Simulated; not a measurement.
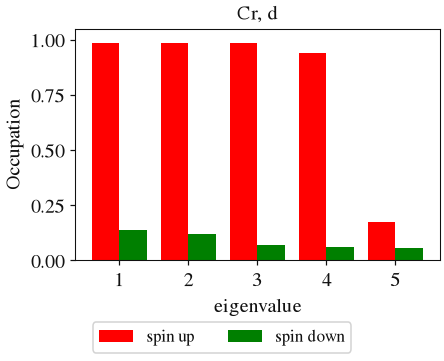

Eigenvalues of the local occupation matrix of the d shell (Löwdin-orthogonalised atomic projectors).

The material is K₂ScCrF₆, space group Fm-3m (No. 225), 10 atoms in the cell, a structure borrowed from another compound.

Level of theory: DFT with PBE, PAW plane waves, Ueff = 2.95 eV on Cr d, spin-polarised, 5×5×5 k mesh, 420 eV cutoff, Methfessel-Paxton smearing of 0.11 eV.

### What configuration do these occupations show?

Counting eigenvalues over 0.6 as filled, Cr has 4 filled d states (d⁴), 4 up and 0 down, high spin; the eigenvalues sum to 4.5. The small eigenvalues come from mixing with neighbours' orbitals.

The structure was built from a prototype or by substitution, so it need not be a known phase. The atoms aren't at rest in this cell (largest force 3.9 eV/Å), so the relaxed material can differ. The cell is at 10 GPa in this functional.

Time and hardware: the run behind this (10 atoms in its input) took 2.5 min (wall time) on 2 threads (processor not recorded). The program was a development build.
